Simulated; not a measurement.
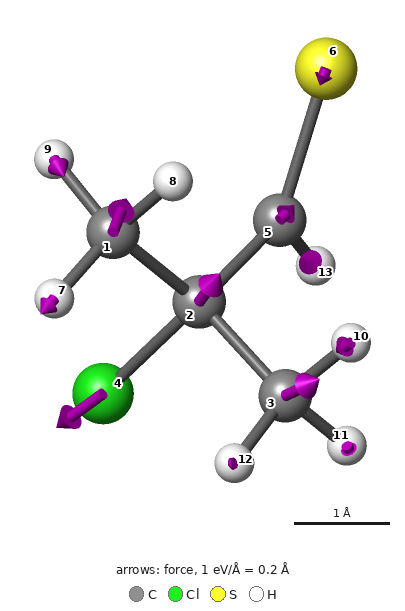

Starting geometry of C4H7ClS with the computed forces as purple arrows. The picture is a ball-and-stick view, seen from a free direction.

The run was meant to prepare an end point of a later path (hydrogen shift) calculation, from a guessed geometry; whether the relaxed structure still is that end point isn't judged here.

Method: RKS B3LYP-D4/6-31G.

Input file:
```yaml
crystal:
  periodic: [false, false, false]
  atoms:
    - { symbol: C, position_ang: [-0.1384, -1.2834, 0.7148] }
    - { symbol: C, position_ang: [-0.3211, -0.015, -0.2011] }
    - { symbol: C, position_ang: [0.9608, 0.2619, -0.9533] }
    - { symbol: Cl, position_ang: [-1.5177, -0.3612, -1.4336] }
    - { symbol: C, position_ang: [-0.7752, 1.2726, 0.4602] }
    - { symbol: S, position_ang: [-0.5966, 1.6472, 2.1075] }
    - { symbol: H, position_ang: [0.0739, -2.1359, 0.1253] }
    - { symbol: H, position_ang: [0.6566, -1.0973, 1.4295] }
    - { symbol: H, position_ang: [-1.1085, -1.4155, 1.2993] }
    - { symbol: H, position_ang: [1.8029, 0.4872, -0.2092] }
    - { symbol: H, position_ang: [0.8965, 1.1225, -1.5906] }
    - { symbol: H, position_ang: [1.3256, -0.5956, -1.5198] }
    - { symbol: H, position_ang: [-1.2386, 2.0777, -0.2142] }
basis:
  gaussian: { orbitals: "6-31G" }
hamiltonian:
  xc: b3lyp
  dispersion: d4
relax:
  f_tol: 0.02
  max_steps: 50
```

Run as
```bash
dft run input.yaml --threads 1 --pin off --max-ram 2048MiB --backend cpu --events-out ev --progress --plain --runs-dir out
```

What follows when this structure is relaxed?

It isn't relaxed: the largest force vector, on Cl4, is 3.83 eV/Å. The final displacements follow the starting forces only in part (cosine between the two patterns 0.31). S6 moves most after the best rigid fit: 0.42 Å. Largest moves by element: S 0.42 Å, H 0.35 Å, Cl 0.17 Å, C 0.09 Å. Among the contacts that change: C2–Cl4 1.752 → 1.962 Å, C5–H13 1.148 → 1.090 Å, C1–C2 1.575 → 1.518 Å, C1–H9 1.140 → 1.091 Å. Bond angles that change, for instance: H10–C3–H12 104.2° → 108.7°, C2–C1–H9 107.0° → 111.3°, Cl4–C2–C5 105.7° → 101.8°. The energy falls by 0.610 eV in 6 accepted moves (7 points after the start). The largest force component goes from 2.8 to 0.019 eV/Å. The line search rejected the trial step at point 4 of the run, counted from 0.

Time and hardware: the B3LYP-D4/6-31G relaxation behind this (13 atoms in its input) took 46 s on one thread of Arm Neoverse V2. The host was shared, and the program was a development build.
